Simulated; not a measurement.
**Honeycomb GaN monolayer in a perpendicular field**

Aim: how the honeycomb GaN monolayer screens a field along its normal, and what the field does to its bands. A positive field points along +c.

Method: plane-wave DFT, PBE-D3(BJ), built-in PAW.

## Step 1: The structure

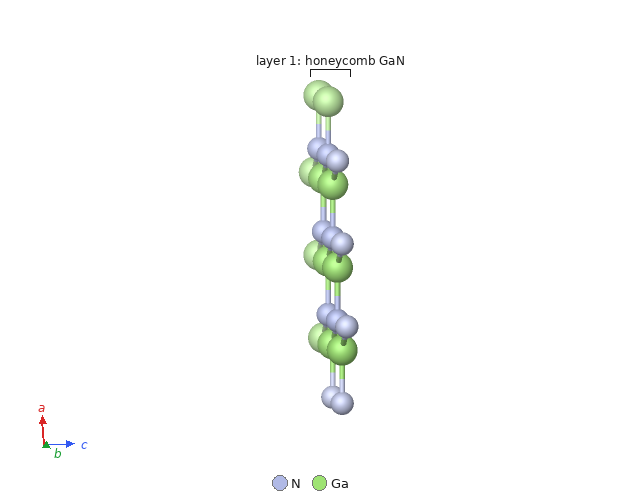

The starting structure, seen from the side, with the c axis across the page (nitrogen light blue, gallium green). 3×2×1 cells are drawn. Some periodic images of atoms are drawn too.

The cell holds 2 atoms: 1 N and 1 Ga. Its edges and angles: a = 3.210 Å, b = 3.210 Å, c = 31.000 Å, α = 90.0°, β = 90.0°, γ = 120.0°. Vacuum lies along c.

Structure file:

```cif
data_structure
_symmetry_space_group_name_H-M 'P 1'
_symmetry_Int_Tables_number 1
_cell_length_a 3.2100
_cell_length_b 3.2100
_cell_length_c 31.0000
_cell_angle_alpha 90.000
_cell_angle_beta 90.000
_cell_angle_gamma 120.000
_cell_volume 276.63
loop_
_atom_site_label
_atom_site_type_symbol
_atom_site_fract_x
_atom_site_fract_y
_atom_site_fract_z
_atom_site_occupancy
N1 N 0.66667 0.33333 0.50000 1
Ga2 Ga 0.33333 0.66667 0.50000 1
```

## Step 2: Relaxing the slab

The starting cell is a guess, so the in-plane lattice and the atoms are relaxed first, with the slab cut off from its images along the normal.

The input, input.yaml:

```yaml
crystal:
  lattice:
    - [3.21, 0.0, 0.0]
    - [-1.605, 2.7799415461, 0.0]
    - [0.0, 0.0, 31.0]
  atoms:
    - { symbol: "N", position: [0.6666666667, 0.3333333333, 0.5] }
    - { symbol: Ga, position: [0.3333333333, 0.6666666667, 0.5] }
  periodic: [true, true, false]
kpoints:
  mp_grid: { grid: [12, 12, 1] }
hamiltonian:
  xc: pbe
  dispersion: d3bj
scf:
  occupations: { method: fermi_dirac, width: 0.05 }
  convergence: { dr2_threshold: 1.0e-09 }
relax:
  f_tol: 0.004
  max_steps: 90
  cell: {}
output:
  write_potential: true
  write_density: true
  volumetric_format: npy
```

Run with:

```bash
$ dft run input.yaml --threads 2 --pin off --max-ram 3072MiB --backend cpu --events-out ev --progress --plain --runs-dir out
```

Numbers of over 12 decimals in the logs are rounded to 6 here.

The log of the run:

```text
Warning: relax.cell: scf.convergence.dr2_threshold = 1e-9 eV is looser than the 2e-10 eV advised for a relaxation that steers and ends on the stress (1e-10 eV for each atom of the cell: 2). What an SCF threshold leaves in a stress goes as its square root, and in the free energy as the threshold itself, and one threshold admits the most on a small cell: [figures from the program's tests cut] Set scf.convergence.dr2_threshold to 2e-10 eV or tighter. The threshold is an SCF's pass mark: one that does not reach it within its budget of iterations ends unconverged, or closes short of it on a stop that the run arms, and scf.convergence.dr2_threshold's page says what that costs each kind of run
Engine: dft, aarch64-unknown-linux-gnu
Pseudopotentials: kind: paw
Pseudopotential: N, paw, valence charge 5, recommended cutoff 420 eV (normal), N.paw
Pseudopotential: Ga, paw, valence charge 13, recommended cutoff 420 eV (normal), Ga.paw
Functional definition: PBE
  parameter kappa = 0.804
  parameter beta = 0.066725
  exchange = pbe_x(kappa = kappa, mu = beta*pi^2/3)
  correlation = pbe_c(beta = beta)
Crystal: 2 atoms, lattice volume = 276.632 Å³
Basis set: ecut = 420 eV, 5479 PW (Γ), exchange–correlation on 48×48×432 points (8 copies of the dense FFT grid, shifted against one another)
Bands: 13, of which v1, the nominal top of the filled ones, is band 9 counted from 1 (8 counted from 0)
Symmetry: 12 space group operations
Space group: P-6m2 (ITA 187), of the structure as read, at distance tolerance 6.5e-5 Å
k-points: 19 of 144 (time reversal used)
Non-local potential: N, projectors of the file, l = 0: 2, l = 1: 2, l = 2: 1
Non-local potential: Ga, projectors of the file, l = 0: 2, l = 1: 2, l = 2: 3, l = 3: 1
PAW form: soft (Blöchl's): semilocal exchange-correlation on the pseudo side does not see the compensation charge
PAW one-centre angular grid: N, 110 points (default); XC on 64 Gauss nodes
PAW one-centre angular grid: Ga, 590 points (default); XC on 64 Gauss nodes
Initial density: superposition of atomic densities (neutral atoms: chi_scale 0, normalization atom), corrected by the library's trained network
Initial wavefunctions: pseudopotential atomic-orbital guess
Functional: x = pbe(κ = 0.804, μ = 0.219515), c = pbe(β = 0.066725)
SCF iter   1: F=—  HF=-4167.381975 eV  |F-HF|=—  |Δ(HF+E_count)|=         —  Δρ=1.55e-3  dr2=5.63e-3  ethr=1.77e-3  ⟨swp⟩=7.6  Hψ=1806  notcnv=0
preconditioner: auto → none  [insulator: Δε(μ)=2.102 eV  Ē_g=15.935 eV  σ=0.050 eV  W_gap=1.00  n_scr=16 (ndim 8)  ℏωp=9.5 eV  f_vac=0.857  D(μ)=0.00/eV (n_scr^D=0)  ε∞_Penn≈1.4]
SCF iter   2: F=—  HF=-4167.382894 eV  |F-HF|=—  |Δ(HF+E_count)|=   9.19e-4  Δρ=9.05e-4  dr2=2.17e-3  ethr=3.13e-5  ⟨swp⟩=3.3  Hψ=724  notcnv=0
SCF iter   3: F=—  HF=-4167.382744 eV  |F-HF|=—  |Δ(HF+E_count)|=   1.51e-4  Δρ=3.61e-4  dr2=2.08e-4  ethr=1.21e-5  ⟨swp⟩=2.3  Hψ=385  notcnv=0
SCF iter   4: F=—  HF=-4167.383033 eV  |F-HF|=—  |Δ(HF+E_count)|=   2.90e-4  Δρ=4.24e-5  dr2=3.72e-6  ethr=1.16e-6  ⟨swp⟩=2.6  Hψ=512  notcnv=0
SCF iter   5: F=—  HF=-4167.383048 eV  |F-HF|=—  |Δ(HF+E_count)|=   1.40e-5  Δρ=1.62e-5  dr2=4.63e-7  ethr=2.07e-8  ⟨swp⟩=3.2  Hψ=578  notcnv=0
SCF iter   6: F=—  HF=-4167.383052 eV  |F-HF|=—  |Δ(HF+E_count)|=   4.53e-6  Δρ=7.98e-6  dr2=7.57e-8  ethr=2.57e-9  ⟨swp⟩=2.5  Hψ=513  notcnv=0
SCF iter   7: F=—  HF=-4167.383052 eV  |F-HF|=—  |Δ(HF+E_count)|=   2.12e-7  Δρ=1.69e-6  dr2=4.22e-9  ethr=4.20e-10  ⟨swp⟩=2.7  Hψ=511  notcnv=0
SCF iter   8: F=-4167.383052 eV  HF=-4167.383052 eV  |F-HF|=2.21e-9  |Δ(HF+E_count)|=   2.98e-9  Δρ=2.41e-7  dr2=9.23e-11  ethr=5.56e-12  ⟨swp⟩=9.7  Hψ=1610  notcnv=0
SCF 1 converged in 8 iterations: F = -4167.383052 eV  dr2 = 9.23e-11
  greatest PAW one-centre occupation: 0.996 electrons in one spin orbital (limit 2), on the Ga atom at site 1 (counted from 0), in its partial waves of l = 2
relax step   1: F+E_penalty+E_count = -4167.38305226 eV  Δ(F+E_penalty+E_count) = +0.000e0 eV  max|allowed force component| = 3.331e-16 eV/Å  Δτ_max = 0.0000 Å  P = -0.204 N/m  Ω = 276.632 Å³  fix = [c, alpha, beta]  reactions: c -0.000 N/m  (8 SCF iters, accepted)
Crystal: 2 atoms, lattice volume = 276.357 Å³
Initial density: handed on by an earlier stage of this run
Initial wavefunctions: those handed on with the density
iter 1 solved again at ethr=1.92e-7 eV; its pass at ethr=3.10e-3 eV (dr2=3.46e-5 eV) is discarded
SCF iter   1: F=—  HF=-4167.383208 eV  |F-HF|=—  |Δ(HF+E_count)|=         —  Δρ=9.91e-5  dr2=3.53e-5  ethr=1.92e-7  ⟨swp⟩=2.5  Hψ=1534  notcnv=0
preconditioner: auto → none  [insulator: Δε(μ)=2.178 eV  Ē_g=16.033 eV  σ=0.050 eV  W_gap=1.00  n_scr=16 (ndim 8)  ℏωp=9.5 eV  f_vac=0.855  D(μ)=0.00/eV (n_scr^D=0)  ε∞_Penn≈1.3]
SCF iter   2: F=—  HF=-4167.383206 eV  |F-HF|=—  |Δ(HF+E_count)|=   1.68e-6  Δρ=7.88e-5  dr2=1.60e-5  ethr=1.92e-7  ⟨swp⟩=2.1  Hψ=430  notcnv=0
SCF iter   3: F=—  HF=-4167.383204 eV  |F-HF|=—  |Δ(HF+E_count)|=   2.50e-6  Δρ=1.34e-5  dr2=2.46e-7  ethr=8.88e-8  ⟨swp⟩=3.1  Hψ=386  notcnv=0
SCF iter   4: F=—  HF=-4167.383202 eV  |F-HF|=—  |Δ(HF+E_count)|=   1.71e-6  Δρ=3.84e-6  dr2=3.01e-8  ethr=1.37e-9  ⟨swp⟩=2.8  Hψ=488  notcnv=0
SCF iter   5: F=—  HF=-4167.383202 eV  |F-HF|=—  |Δ(HF+E_count)|=   1.41e-8  Δρ=7.85e-7  dr2=1.32e-9  ethr=1.67e-10  ⟨swp⟩=2.6  Hψ=485  notcnv=0
SCF iter   6: F=-4167.383202 eV  HF=-4167.383202 eV  |F-HF|=1.32e-10  |Δ(HF+E_count)|=  2.37e-10  Δρ=2.22e-7  dr2=1.49e-10  ethr=5.56e-12  ⟨swp⟩=9.7  Hψ=1548  notcnv=0
SCF 2 converged in 6 iterations: F = -4167.383202 eV  dr2 = 1.49e-10
relax step   2: F+E_penalty+E_count = -4167.38320203 eV  Δ(F+E_penalty+E_count) = -1.498e-4 eV  max|allowed force component| = 5.551e-17 eV/Å  Δτ_max = 0.0000 Å  P = -0.105 N/m  Ω = 276.357 Å³  energy of the carried Pulay correction = +6.400e-5 eV  fix = [c, alpha, beta]  reactions: c -0.000 N/m  (6 SCF iters, accepted)
Crystal: 2 atoms, lattice volume = 276.065 Å³
iter 1 solved again at ethr=2.19e-7 eV; its pass at ethr=3.10e-3 eV (dr2=3.94e-5 eV) is discarded
SCF iter   1: F=—  HF=-4167.383308 eV  |F-HF|=—  |Δ(HF+E_count)|=         —  Δρ=1.06e-4  dr2=4.02e-5  ethr=2.19e-7  ⟨swp⟩=2.6  Hψ=1533  notcnv=0
preconditioner: auto → none  [insulator: Δε(μ)=2.187 eV  Ē_g=16.037 eV  σ=0.050 eV  W_gap=1.00  n_scr=16 (ndim 8)  ℏωp=9.5 eV  f_vac=0.855  D(μ)=0.00/eV (n_scr^D=0)  ε∞_Penn≈1.3]
SCF iter   2: F=—  HF=-4167.383305 eV  |F-HF|=—  |Δ(HF+E_count)|=   2.92e-6  Δρ=8.40e-5  dr2=1.81e-5  ethr=2.19e-7  ⟨swp⟩=2.1  Hψ=424  notcnv=0
SCF iter   3: F=—  HF=-4167.383301 eV  |F-HF|=—  |Δ(HF+E_count)|=   3.85e-6  Δρ=1.43e-5  dr2=2.78e-7  ethr=1.01e-7  ⟨swp⟩=3.1  Hψ=379  notcnv=0
SCF iter   4: F=—  HF=-4167.383301 eV  |F-HF|=—  |Δ(HF+E_count)|=   1.87e-7  Δρ=3.95e-6  dr2=3.16e-8  ethr=1.54e-9  ⟨swp⟩=2.8  Hψ=505  notcnv=0
SCF iter   5: F=—  HF=-4167.383301 eV  |F-HF|=—  |Δ(HF+E_count)|=   1.56e-8  Δρ=7.92e-7  dr2=1.35e-9  ethr=1.75e-10  ⟨swp⟩=2.4  Hψ=468  notcnv=0
SCF iter   6: F=-4167.383301 eV  HF=-4167.383301 eV  |F-HF|=7.73e-11  |Δ(HF+E_count)|=  2.46e-10  Δρ=2.21e-7  dr2=1.48e-10  ethr=5.56e-12  ⟨swp⟩=9.4  Hψ=1581  notcnv=0
SCF 3 converged in 6 iterations: F = -4167.383301 eV  dr2 = 1.48e-10
relax step   3: F+E_penalty+E_count = -4167.38330092 eV  Δ(F+E_penalty+E_count) = -9.889e-5 eV  max|allowed force component| = 2.591e-16 eV/Å  Δτ_max = 0.0000 Å  P = +0.001 N/m  Ω = 276.065 Å³  energy of the carried Pulay correction = +1.321e-4 eV  fix = [c, alpha, beta]  reactions: c +0.000 N/m  (6 SCF iters, accepted)
Initial wavefunctions: pseudopotential atomic-orbital guess (no wavefunctions were taken with the density)
iter 1 solved again at ethr=3.90e-8 eV; its pass at ethr=3.10e-3 eV (dr2=7.02e-6 eV) is discarded
SCF iter   1: F=—  HF=-4167.383146 eV  |F-HF|=—  |Δ(HF+E_count)|=         —  Δρ=3.46e-6  dr2=4.90e-9  ethr=3.90e-8  ⟨swp⟩=5.5  Hψ=3008  notcnv=0
preconditioner: auto → none  [insulator: Δε(μ)=2.184 eV  Ē_g=16.033 eV  σ=0.050 eV  W_gap=1.00  n_scr=16 (ndim 8)  ℏωp=9.5 eV  f_vac=0.855  D(μ)=0.00/eV (n_scr^D=0)  ε∞_Penn≈1.3]
SCF iter   2: F=—  HF=-4167.383152 eV  |F-HF|=—  |Δ(HF+E_count)|=   5.41e-6  Δρ=1.82e-6  dr2=2.14e-9  ethr=2.72e-11  ⟨swp⟩=3.8  Hψ=597  notcnv=0
SCF iter   3: F=—  HF=-4167.383152 eV  |F-HF|=—  |Δ(HF+E_count)|=   4.53e-9  Δρ=8.22e-7  dr2=1.23e-9  ethr=5.56e-12  ⟨swp⟩=14.6  Hψ=2035  notcnv=0
SCF iter   4: F=-4167.383152 eV  HF=-4167.383152 eV  |F-HF|=1.55e-11  |Δ(HF+E_count)|=  1.51e-10  Δρ=1.60e-7  dr2=3.67e-11  ethr=5.56e-12  ⟨swp⟩=8.9  Hψ=1560  notcnv=0
SCF 4 converged in 4 iterations: F = -4167.383152 eV  dr2 = 3.67e-11
relax step   4: F+E_penalty+E_count = -4167.38315163 eV  Δ(F+E_penalty+E_count) = +1.493e-4 eV  max|allowed force component| = 2.591e-16 eV/Å  Δτ_max = 0.0000 Å  P = -0.002 N/m  Ω = 276.065 Å³  fix = [c, alpha, beta]  reactions: c -0.000 N/m  stress off target by 2.01e-3 N/m on what of the cell is left free  SCF on the basis re-selected at this cell (its energy is not comparable with the rows above)  (4 SCF iters)
basis re-selected at this cell: Δ(F+E_penalty+E_count) = +1.493e-4 eV, ΔP = -0.003 N/m vs the last step (what re-selecting the basis moved, of the pressure what is left beyond the Pulay correction that the steps carried, after the strain that the cell walked since its last selection, with what the two solves' SCF thresholds leave and, on support functions, any second-order correction that the steps lacked; it is no m [...]
WARN: The output density's exchange-correlation potential varies sharply where the density is thin. Do not read a vacuum level from v_tot or v_xc, or from such a field of the output density. On a cell that repeats whose density bears no net charge and no dipole along the vacuum's axis use v_es (v_loc + v_h of the components); under efield.dipole_correction with no amplitude use v_es + v_field, which holds any externa [...]
SCF converged after 4 iterations
Free energy (F): -4167.383152 eV
Harris-Foulkes:  -4167.383152 eV  (|F-HF|=1.55e-11)
Internal energy: -4167.383152 eV  (E = F + TS)
E sigma→0 (E₀):  -4167.383152 eV
Fermi energy:    -4.169701 eV
--- Per-component energies (eV) ---
  E_band       = -269.286395
  E_kinetic    = 244.681953
  E_local      = -25797.176136  (includes V_loc(G=0)·N_el)
  E_nonlocal   = 472.863597
  E_hartree    = 12688.392966
  E_xc         = -127.763461
  E_vxc        = -132.514720  (∫ρ·V_xc dr)
  E_paw        = -2118.346307  (= ΣΔE_a)
  E_vpaw       = -433.926836  (= ΣTr[D̂ρ^β])
  E_aug_tail   = -0.000041  (compensation charges beyond the density's cutoff)
  E_ewald      = 10470.141258
  E_disp       = -0.176979  (pairwise vdW)
  E_smearing   = -0.000000  (= −TS)
  E_closure    = -0.000000  (closes the sum)
  Σ components = -4167.383152   (vs F -4167.383152, Δ=0.00e0)
--- Forces (eV/Å), atoms counted from 1 ---
  atom   1  N      0.00000000     0.00000000    -0.00000000
  atom   2  Ga     0.00000000    -0.00000000     0.00000000
  max |Σ_I F_I| component: 7.40e-17 eV/Å
--- 2D stress c σ (N/m, compression-positive) ---
       -0.002013      -0.000000       0.000000
       -0.000000      -0.002013       0.000000
        0.000000       0.000000      -0.000000
  P = ½ c Tr σ = -0.0020 N/m
--- Band table (eV; the first three rows and the last of 19) ---
  k-point 0: bands = [... 5 lower, -17.7487, -7.8771, -5.5809, -5.5809, -3.1095, -0.5289 (-0.5291°), -0.1613, 0.2746]
  k-point 1: bands = [... 5 lower, -17.7115, -7.7670, -6.2055, -5.7233, -2.6531, -0.4325 (-0.4326°), 0.0089, 0.4004]
  k-point 2: bands = [... 5 lower, -17.5943, -7.4482, -7.4456, -6.0909, -1.8671, -0.1811 (-0.1812°), 0.4748, 0.7724]
  k-point 18: bands = [... 5 lower, -16.2122, -10.8471, -9.5523, -5.2934, -0.2088, 2.1251, 3.5927, 4.0704]
  ° read free of the cell's end (the report's vacuum.weakly_bound_levels)
--- Relaxed structure (3 steps of the walk, 3 accepted, 1 SCFs on fresh bases) ---
  F+E_penalty+E_count = -4167.38315163 eV   max|allowed force component| = 2.591e-16 eV/Å   (the final SCF, on the basis selected at the relaxed cell)
  cell:  # Å, volume = 276.0646 Å³
    - [3.206707, -1.828205392894946e-19, 0]
    - [-1.603353, 2.777089, 0]
    - [0, 0, 31.0]
  atoms:
    - { symbol: N, position: [0.666667, 0.333333, 0.5] }
    - { symbol: Ga, position: [0.333333, 0.666667, 0.5] }
```

The job ended after 11 s (2 threads of Arm Neoverse V2, shared host; peak memory 0.47 GiB; 22 s of CPU time).

Step by step:

```tsv
step	energy less that of the first step (eV)	largest force component (eV/Å)	volume (Å³)
1	0.0000	0.0000	276.63
2	-0.0001	0.0000	276.36
3	-0.0002	0.0000	276.06
4*	-0.0001	0.0000	276.06
```

Relaxation steps marked * repeat the geometry before them on a plane-wave basis chosen anew for their cell, so energy and pressure can jump there.

Forces are held to the 12 operations that the run works with; a distortion that breaks them can't arise in this run.

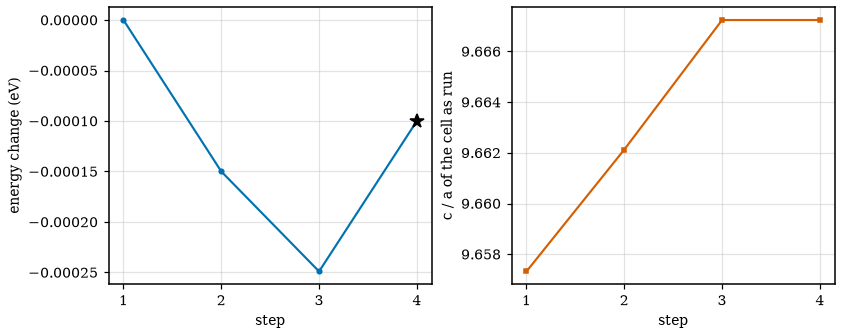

Energy and cell shape along the relaxation. Stars mark steps on a basis chosen anew.

```tsv
cell as run	before	after	change
a (Å)	3.210	3.207	-0.1 %
b (Å)	3.210	3.207	-0.1 %
```

Final coordinates:

```xyz
2
Lattice="3.2067 0.0000 0.0000 -1.6034 2.7771 0.0000 0.0000 0.0000 31.0000" Properties=species:S:1:pos:R:3
N     1.6034    0.9257   15.5000
Ga    0.0000    1.8514   15.5000
```

This step gave:

```yaml
gap_on_the_k_mesh: 2.184 eV
```

The lattice constant a goes from 3.210 to 3.207 Å.

[end of part 1 of 2]

[Logs are printed without paths, hosts, clocks, repeated set-up lines and the standing remarks that a program may print on its own settings, such as how far it seeks lower states.]

[Hosts, paths, dates, database ids (printed as entryN), source tags and the programs' standing remarks are cut or masked in the printed files.]

[Maps of the electrostatic potential energy from the program leave out the sawtooth potential of an applied field or a dipole correction, so their vacuum need not be flat; planar profiles and work functions include it.]
